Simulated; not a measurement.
# Au: the order of phases at one pressure, part 4 of 4

Aim: bring Au in several structures (fcc, bcc, hcp, dhcp, simple hexagonal, beta tin) to one pressure and rank them by enthalpy. The pressure is set by scaling the first phase. Methods of the runs shown: LAPW. Companion runs by PAW are cited.

DFT PBEsol; a cell built from a prototype (fcc type), not taken from measurement. The steps go on from the part before.

### 6 Simple hexagonal relaxed under pressure, LAPW

input.yaml

```yaml
crystal:
  lattice:
    - [2.1989675344, 0.0, 0.0]
    - [-1.0994837672, 1.9043617469, 0.0]
    - [0.0, 0.0, 2.1137390858]
  atoms:
    - { symbol: Au, position: [0.0, 0.0, 0.0] }
kpoints:
  mp_grid: { grid: [20, 20, 18] }
scf:
  occupations: { method: fermi_dirac, width: 0.05 }
hamiltonian:
  xc: pbesol
  pseudopotentials: { kind: all_electron, lapw: { basis_error: 0.0005 } }
output:
  forces: true
  stress: true
  eigenvalues: true
relax:
  f_tol: 0.005
  max_steps: 12
  cell: { p_target: 780.0, stress_tol: 0.39 }
```

The run is started by

```console
> dft run input.yaml --threads 1 --pin off --max-ram 3584MiB --backend cpu --events-out ev --progress --plain --runs-dir out
```

Log:

```text
The last accepted step is kept in <dir> (removed where the run ends without a failure and the disk answers)
LAPW: plane waves up to 12.601 Å⁻¹, error target 5.0e-4 eV per atom; small_component_spin mean_spin; Au in spheres of 1.025 Å, 51 of its electrons in bands, Dirac shells []
Engine: dft
Pseudopotentials: kind: all_electron
Pseudopotential: Au, LAPW, valence charge 51, Koelling and Harmon's equation, gaussian nucleus
Functional definition: PBEsol
  exchange = pbesol_x
  correlation = pbesol_c
Crystal: 1 atoms, lattice volume = 8.852 Å³
Basis set: ecut = 604.9469958746853 eV, 315 PW (Γ), exchange–correlation at level 2
Bands: 31, of which v1, the nominal top of the filled ones, is band 26 counted from 1 (25 counted from 0)
Symmetry: 24 space group operations
Space group: P6/mmm (ITA 191), of the structure as read, at distance tolerance 2.1e-5 Å
k-points: 440 of 7200
Non-local potential: Au, projectors of the file, none
Initial density: superposition of atomic densities (chi_scale 0.1, normalization cell)
Initial wavefunctions: plane waves of lowest kinetic energy (no species holds an atomic orbital)
Functional: x = pbesol(κ = 0.804, μ = 0.12345679012345678), c = pbesol(β = 0.046)
iter 1 solved again at ethr=1.78e-4 eV; its pass at ethr=1.00e-1 eV (dr2=9.10e-2 eV) is discarded
SCF iter   1: F=—  HF=-517071.592122 eV  |F-HF|=—  |Δ(HF+E_count)|=         —  Δρ=4.46e-2  dr2=9.10e-2  ethr=1.78e-4  ⟨swp⟩=3.0  Hψ=86170  notcnv=0
preconditioner: auto → none  [metal: Δε(μ)=0.070 eV  Ē_g=27.403 eV  σ=0.050 eV  W_gap=0.31  n_scr=8 (ndim 8)  ℏωp=41.4 eV  f_vac=0.000  D(μ)=0.30/eV (n_scr^D=0)  sad-step TF]
SCF iter   2: F=—  HF=-517071.551644 eV  |F-HF|=—  |Δ(HF+E_count)|=   4.05e-2  Δρ=2.50e-2  dr2=3.39e-2  ethr=1.78e-4  ⟨swp⟩=2.0  Hψ=41280  notcnv=0
iter 3 solved again at ethr=2.42e-6 eV; its pass at ethr=6.64e-5 eV (dr2=1.23e-3 eV) is discarded
SCF iter   3: F=—  HF=-517071.540198 eV  |F-HF|=—  |Δ(HF+E_count)|=   1.14e-2  Δρ=4.48e-3  dr2=1.23e-3  ethr=2.42e-6  ⟨swp⟩=2.0  Hψ=69302  notcnv=0
SCF iter   4: F=—  HF=-517071.540372 eV  |F-HF|=—  |Δ(HF+E_count)|=         —  Δρ=4.61e-4  dr2=7.12e-6  ethr=2.42e-6  ⟨swp⟩=2.0  Hψ=38963  notcnv=0
the basis was enlarged: its passes take 541.5 KiB over the memory plan, 1 of 1 planned eigensolver slots
SCF iter   5: F=—  HF=-517071.540131 eV  |F-HF|=—  |Δ(HF+E_count)|=   2.41e-4  Δρ=1.80e-4  dr2=9.48e-7  ethr=1.40e-8  ⟨swp⟩=3.0  Hψ=41035  notcnv=0
SCF iter   6: F=-517071.540131 eV  HF=-517071.540131 eV  |F-HF|=2.44e-9  |Δ(HF+E_count)|=   6.53e-8  Δρ=2.66e-5  dr2=1.97e-8  ethr=1.86e-9  ⟨swp⟩=2.0  Hψ=38963  notcnv=0
SCF 1 converged in 6 iterations: F = -517071.540131 eV  dr2 = 1.97e-8
relax step   1: F+E_penalty+E_count = -517071.54013125 eV  Δ(F+E_penalty+E_count) = +0.000e0 eV  max|allowed force component| = 0.000e0 eV/Å  Δτ_max = 0.0000 Å  P = +780.123 GPa  Ω = 8.852 Å³  (6 SCF iters, accepted)
Crystal: 1 atoms, lattice volume = 8.853 Å³
Basis set: ecut = 604.8602163796347 eV, 315 PW (Γ), exchange–correlation at level 2
Initial density: handed on by an earlier stage of this run
Initial wavefunctions: those handed on with the density
iter 1 solved again at ethr=6.26e-10 eV; its pass at ethr=1.00e-1 eV (dr2=3.19e-7 eV) is discarded
SCF iter   1: F=—  HF=-517071.549401 eV  |F-HF|=—  |Δ(HF+E_count)|=         —  Δρ=4.63e-5  dr2=6.25e-8  ethr=6.26e-10  ⟨swp⟩=5.0  Hψ=74524  notcnv=0
preconditioner: auto → none  [metal: Δε(μ)=0.021 eV  Ē_g=27.552 eV  σ=0.050 eV  W_gap=0.10  n_scr=8 (ndim 8)  ℏωp=41.4 eV  f_vac=0.000  D(μ)=0.24/eV (n_scr^D=0)]
SCF iter   2: F=-517071.549401 eV  HF=-517071.549401 eV  |F-HF|=4.77e-9  |Δ(HF+E_count)|=   5.49e-8  Δρ=1.76e-5  dr2=9.60e-9  ethr=1.23e-10  ⟨swp⟩=2.0  Hψ=38963  notcnv=0
SCF 2 converged in 2 iterations: F = -517071.549401 eV  dr2 = 9.60e-9
relax step   2: F+E_penalty+E_count = -517071.54940101 eV  Δ(F+E_penalty+E_count) = -9.270e-3 eV  max|allowed force component| = 0.000e0 eV/Å  Δτ_max = 0.0000 Å  P = +779.493 GPa  Ω = 8.853 Å³  (2 SCF iters, rejected (line search))
Basis set: ecut = 604.9287101256089 eV, 315 PW (Γ), exchange–correlation at level 2
iter 1 solved again at ethr=3.54e-10 eV; its pass at ethr=1.00e-1 eV (dr2=1.80e-7 eV) is discarded
SCF iter   1: F=—  HF=-517071.542086 eV  |F-HF|=—  |Δ(HF+E_count)|=         —  Δρ=1.51e-5  dr2=1.35e-8  ethr=3.54e-10  ⟨swp⟩=5.0  Hψ=73984  notcnv=0
preconditioner: auto → none  [metal: Δε(μ)=0.019 eV  Ē_g=27.556 eV  σ=0.050 eV  W_gap=0.10  n_scr=8 (ndim 8)  ℏωp=41.4 eV  f_vac=0.000  D(μ)=0.24/eV (n_scr^D=0)]
iter 2 solved again at ethr=1.56e-12 eV; its pass at ethr=2.64e-11 eV (dr2=7.95e-10 eV) is discarded
SCF iter   2: F=-517071.542086 eV  HF=-517071.542086 eV  |F-HF|=2.68e-9  |Δ(HF+E_count)|=   2.94e-8  Δρ=5.91e-6  dr2=7.93e-10  ethr=9.57e-12 (applied; sched 1.56e-12)  ⟨swp⟩=2.0  Hψ=66973  notcnv=0
SCF 3 converged in 2 iterations: F = -517071.542086 eV  dr2 = 7.93e-10
relax step   3: F+E_penalty+E_count = -517071.54208605 eV  Δ(F+E_penalty+E_count) = -1.955e-3 eV  max|allowed force component| = 0.000e0 eV/Å  Δτ_max = 0.0000 Å  P = +779.993 GPa  Ω = 8.852 Å³  (2 SCF iters, accepted)
iter 1 solved again at ethr=1.57e-12 eV; its pass at ethr=1.00e-1 eV (dr2=7.99e-10 eV) is discarded
SCF iter   1: F=—  HF=-517071.542086 eV  |F-HF|=—  |Δ(HF+E_count)|=         —  Δρ=5.91e-6  dr2=7.93e-10  ethr=1.90e-11 (applied; sched 1.57e-12)  ⟨swp⟩=3.0  Hψ=64798  notcnv=12  trunc=7  reapply=5
preconditioner: auto → none  [metal: Δε(μ)=0.019 eV  Ē_g=27.555 eV  σ=0.050 eV  W_gap=0.10  n_scr=8 (ndim 8)  ℏωp=41.4 eV  f_vac=0.000  D(μ)=0.24/eV (n_scr^D=0)]
SCF iter   2: F=-517071.542086 eV  HF=-517071.542086 eV  |F-HF|=5.82e-11  |Δ(HF+E_count)|=   6.17e-9  Δρ=2.64e-6  dr2=1.48e-10  ethr=1.33e-11 (applied; sched 1.55e-12)  ⟨swp⟩=2.0  Hψ=38963  notcnv=0
SCF 4 converged in 2 iterations: F = -517071.542086 eV  dr2 = 1.48e-10
relax step   4: F+E_penalty+E_count = -517071.54208602 eV  Δ(F+E_penalty+E_count) = +2.899e-8 eV  max|allowed force component| = 0.000e0 eV/Å  Δτ_max = 0.0000 Å  P = +779.992 GPa  Ω = 8.852 Å³  stress off target by 1.06e-2 GPa  SCF on the basis re-selected at this cell (its energy is not comparable with the rows above)  (2 SCF iters)
basis re-selected at this cell: Δ(F+E_penalty+E_count) = +2.899e-8 eV, ΔP = -0.001 GPa vs the last step (what re-selecting the basis moved, after the strain that the cell walked since its last selection, with what the two solves' SCF thresholds leave and, on support functions, any second-order correction that the steps lacked; it is no measure of the basis error at this ecutwfc). This SCF's stress stands 1.06e-2 GPa from its target on what of the cell is left free (relax.cell.stress_tol is 3.90e-1 GPa) and its largest allowed force component is 0.00e0 eV/Å (relax.f_tol is 5.00e-3 eV/Å): within both
SCF converged after 2 iterations
Free energy (F): -517071.542086 eV
Harris-Foulkes:  -517071.542086 eV  (|F-HF|=5.82e-11)
Internal energy: -517071.540070 eV  (E = F + TS)
E sigma→0 (E₀):  -517071.541078 eV
Entropy (-TS):   -0.002016 eV (-2.016 meV/atom)
Fermi energy:    55.535540 eV
--- Per-component energies (eV) ---
  E_band       = -7009.905582
  E_kinetic    = 589426.406374
  E_xc         = -9788.854688
  E_electrostatic = -1096709.091756  (all electrons and nuclei)
  E_smearing   = -0.002016  (= −TS)
  E_closure    = -0.000000  (closes the sum)
  E_atoms      = -517078.755165  (free atoms, spherical and without spin; not in F)
  Σ components = -517071.542086   (vs F -517071.542086, Δ=0.00e0)
  Basis errors (estimates in eV, not in F): energy 1.7e-4 per atom: plane waves 1.5e-4 (8.1e-5 summed), levels above the bands 2.6e-230, relativity 5.2e-8, radial functions 1.9e-5, core shells 2.7e-11; eigenvalues (radial functions only) 8.0e-7; not estimated: angular momenta, meshes, grids; target (lapw.basis_error) 5.0e-4; muffin-tin radii Au 1.025 Å
--- Forces (eV/Å), atoms counted from 1 ---
  atom   1  Au     0.00000000    -0.00000000     0.00000000
  max |Σ_I F_I| component: 2.63e-31 eV/Å
--- Stress (GPa, compression-positive) ---
      779.989393      -0.000000      -0.000000
       -0.000000     779.989393       0.000000
       -0.000000       0.000000     779.997993
  P = ⅓ Tr σ = 779.9923 GPa (7799.923 kbar)
--- Band table (eV; the first three rows and the last of 440) ---
  k-point 0: bands = ["-673.4415", "-490.3407", "-490.3407", "-490.3354", "-270.5614", "-270.5406", "-270.5406", "-270.5067", "-270.5067", "-54.7125", "-26.6129", "-26.5827", "-26.5761", "-26.5761", "-26.5687", "-26.5441", "-26.5441", "-4.9597", "-4.9560", "-4.9560", "36.2082", "38.5591", "44.1574", "44.1574", "53.2714", "53.2714", "66.1325", "70.7716", "79.4376", "79.4376", "83.7006"]
  k-point 1: bands = ["-673.4415", "-490.3407", "-490.3407", "-490.3354", "-270.5614", "-270.5406", "-270.5406", "-270.5067", "-270.5067", "-54.7039", "-26.6129", "-26.5839", "-26.5755", "-26.5755", "-26.5687", "-26.5443", "-26.5443", "-5.0588", "-4.9482", "-4.9482", "36.3471", "38.7889", "44.1895", "44.1895", "53.0549", "53.0549", "66.2137", "70.0600", "79.9196", "79.9196", "84.6614"]
  k-point 2: bands = ["-673.4415", "-490.3407", "-490.3407", "-490.3354", "-270.5614", "-270.5406", "-270.5406", "-270.5067", "-270.5067", "-54.6790", "-26.6129", "-26.5874", "-26.5737", "-26.5737", "-26.5687", "-26.5447", "-26.5447", "-5.3398", "-4.9255", "-4.9255", "36.7040", "39.5077", "44.2827", "44.2827", "52.4612", "52.4612", "66.4548", "68.3878", "81.3093", "81.3093", "85.2269"]
  k-point 439: bands = ["-673.4415", "-490.3407", "-490.3407", "-490.3354", "-270.5611", "-270.5405", "-270.5405", "-270.5068", "-270.5068", "-54.0155", "-26.6145", "-26.6087", "-26.5838", "-26.5690", "-26.5669", "-26.5433", "-26.5417", "-7.2731", "-6.8719", "-6.5756", "39.5922", "40.5513", "45.3047", "46.8546", "55.0994", "65.5789", "71.3545", "72.0260", "72.3428", "72.5736", "75.0982"]
--- Relaxed structure (3 steps of the walk, 2 accepted, 1 SCFs on fresh bases) ---
  F+E_penalty+E_count = -517071.54208602 eV   max|allowed force component| = 0.000e0 eV/Å   (the final SCF, on the basis selected at the relaxed cell)
  cell:  # Å, volume = 8.8520 Å³
    - [2.1989376858176937, 0.0, 0.0]
    - [-1.0994688429088468, 1.9043358972570872, 0.0]
    - [0.0, 0.0, 2.1138923146758457]
  atoms:
    - { symbol: Au, position: [0.0, 0.0, 0.0] }
```

Run time: 3.3 min. Hardware: 1 thread of Arm Neoverse V2, shared host; peak memory 0.94 GiB.

Relaxation path:

```csv
step,energy from step 1 (eV/cell),largest force component (eV/Å),pressure (GPa),volume (Å³)
1,0.0000,0.0000,780.12,8.85
2x,-0.0093,0.0000,779.49,8.85
3,-0.0020,0.0000,779.99,8.85
4,-0.0020,0.0000,779.99,8.85
```

Step 1 is the start. Step 4 repeats the geometry before on a plane-wave basis chosen anew for that cell, so the energy can jump there without any move; the table keeps such jumps. 1 step was tried and not accepted (2; marked x where the table lists them).

| input's cell | before | after | change |
| --- | --- | --- | --- |
| a (Å) | 2.199 | 2.199 | -0.0 % |
| b (Å) | 2.199 | 2.199 | -0.0 % |
| c (Å) | 2.114 | 2.114 | +0.0 % |
| volume (Å³/atom) | 8.85 | 8.85 | +0.0 % |

This run gives: pressure 779.99 GPa; no gap.

### 7 Side by side

Rows by PAW come from runs of the same series that aren't printed here.

Enthalpy per atom, H = F + pV at p = 780 GPa, from each method's lowest phase:

| method | start | space group, start → end | volume (Å³/atom) | pressure (GPa) | enthalpy (meV/atom) |
| --- | --- | --- | --- | --- | --- |
| LAPW | fcc | Fm-3m → Fm-3m | 8.526 | 780.0 | 15.7 |
| LAPW | bcc | Im-3m → Im-3m | 8.510 | 779.7 | 4.2 |
| LAPW | hcp | P6_3/mmc → P6_3/mmc | 8.520 | 780.0 | 0.4 |
| LAPW, at PAW's cell | dhcp | P6_3/mmc | 8.523 | 779.5 | 0.0 |
| LAPW | simple hexagonal | P6/mmm → P6/mmm | 8.852 | 780.0 | 2482.3 |
| PAW | fcc | Fm-3m → Fm-3m | 8.528 | 780.0 | 16.0 |
| PAW | bcc | Im-3m → Im-3m | 8.510 | 779.9 | 1.4 |
| PAW | hcp | P6_3/mmc → P6_3/mmc | 8.521 | 780.0 | 0.2 |
| PAW | dhcp | P6_3/mmc → P6_3/mmc | 8.523 | 780.0 | 0.0 |
| PAW | beta tin | I4_1/amd → I4_1/amd | 8.879 | 779.9 | 2933.9 |
| PAW | simple hexagonal | P6/mmm → P6/mmm | 8.852 | 780.0 | 2475.6 |

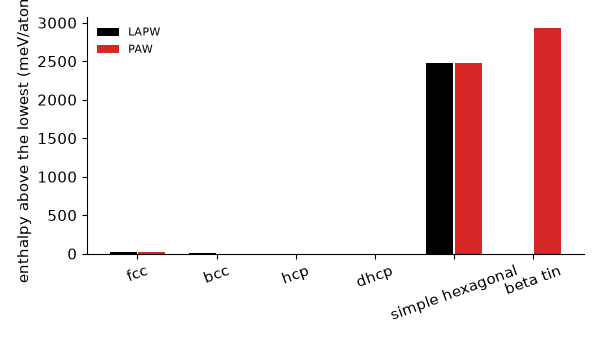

Enthalpy of each start above the lowest.

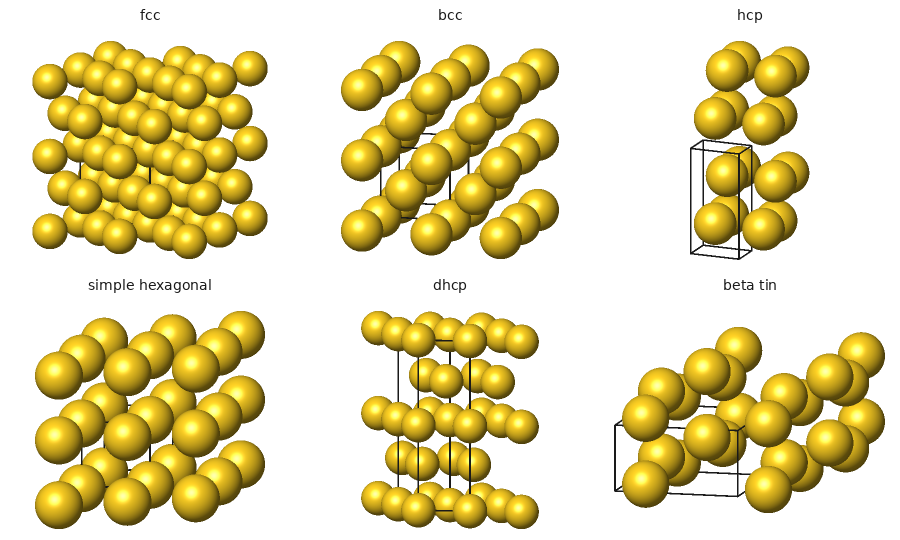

The relaxed phases, each at its own scale.

### 8 What came out

The summary covers parts 1 to 4.

| quantity | value |
| --- | --- |
| pressure | 780 GPa |
| lowest (LAPW) | dhcp, 0.4 meV/atom under hcp |
| lowest (PAW) | dhcp, 0.2 meV/atom under hcp |

In words: By LAPW the order is dhcp ≈ hcp < bcc < fcc < simple hexagonal; the first two lie within 0.5 meV/atom, too close to call. By PAW the order is dhcp ≈ hcp < bcc < fcc < simple hexagonal < beta tin; the first two lie within 0.2 meV/atom, too close to call. Only these structures were tried, with electrons smeared by 0.05 eV and without vibrations, so the true ground state may be another. The k meshes differ between phases and weren't tested, which can move differences by some meV. Spin-orbit coupling is left out, though the cell holds Au; in elements this heavy it can shift bands and gaps by tenths of an eV.
